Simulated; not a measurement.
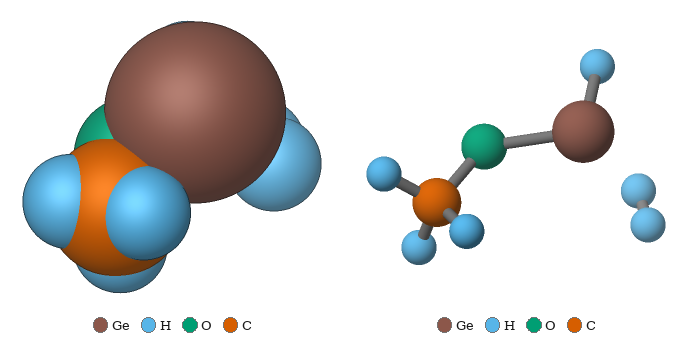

Both panels show the same species.

The geometry was computed by an optimisation with PBE0-D4/def2-TZVP.

What does the picture show?

Formula CH6GeO. Judged by distances it falls into 2 fragments: CH4GeO, H2. This geometry has C1 symmetry. Coordination: 1 Ge bent; 1 O bent; 1 C tetrahedral.

Timing: the PBE0-D4/def2-TZVP run behind this (9 atoms in its input) took 38 s on 4 threads of Arm Neoverse V1. The host was shared, so the time is rough. The program was a development build.
